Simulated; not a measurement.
A correction line for B2PLYP/6-31G* (spherical functions): atomisation enthalpy at 298 K

The atomisation enthalpy at 298 K in kJ/mol of 7 carbon molecules: x at B2PLYP/6-31G* (spherical functions), y from tabulated heats of molecules and atoms (Active Thermochemical Tables, CRC Handbook of Chemistry and Physics). Shapes, held fixed at every level: PBE0-D4/def2-TZVP. Flexible molecules stand in one conformer, not always the lowest. Computed values hold a harmonic thermal term (B3LYP/6-31G*, PBE/def2-SVP, PBE0-D4/def2-TZVP) and the atoms' spin-orbit lowering. Programs: an electronic-structure code.

```
                molecule  x (kJ/mol)  y (kJ/mol)
C3H7Cl (1-chloropropane)        3811        3930
 C3H7F (1-fluoropropane)        3938        4042
    C4H6 (1,3-butadiene)        3958           ?
      C4H8 (cyclobutane)        4462        4584
        C4H8 (isobutene)        4498        4629
 C4H9Cl (1-chlorobutane)        4953        5105
   C5H8 (2,3-pentadiene)        5058        5195
```

Question: Fit y = c + s·x to the known rows and predict y for C4H6.

Answer: 
1. Means of the 6 rows: x = 4453.33, y = 4580.8.
2. Σ(Δx)² = 1295519, Σ(Δx·Δy) = 1331184, so the slope is 1331184/1295519 = 1.0275.
3. Intercept: 4580.8 − (1.0275) × 4453.33 = 5.0. The largest residual of the fit is 11.
4. C4H6: 5.0 + 1.0275 × 3958 = 4072 kJ/mol.

The tabulated heats give 4065 kJ/mol, so the prediction is off by +7 kJ/mol, within the largest residual. Uncorrected, B2PLYP/6-31G* (spherical functions) misses C4H6 by -107 kJ/mol, and the other rows by 128 on average. The line removes about 90 % of this miss. Left out in turn, the other rows are missed by 12 kJ/mol on average, so much of the error is systematic among these molecules. The heats of C3H7Cl (1-chloropropane), C3H7F (1-fluoropropane), C4H9Cl (1-chlorobutane) come from older tables and can be uncertain by 10 kJ/mol or more.

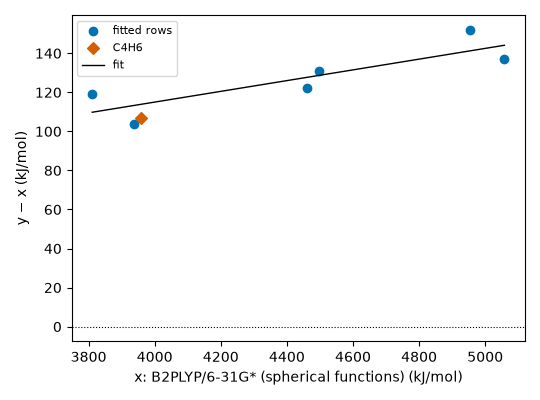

The correction y − x against x, with the fitted line and the withheld molecule.

Run times: 41 timed runs behind this took 0.08 s to 3.3 min of wall time each (median 8.1 s), on 1 to 4 threads of various Arm Neoverse and Intel Xeon processors (where recorded). Launch command of the longest: `dft run in.yaml --threads 2 --pin off --events-out ev --progress --plain --max-ram 4352MiB`. Some hosts were shared, so the times are rough. The program was a development build.
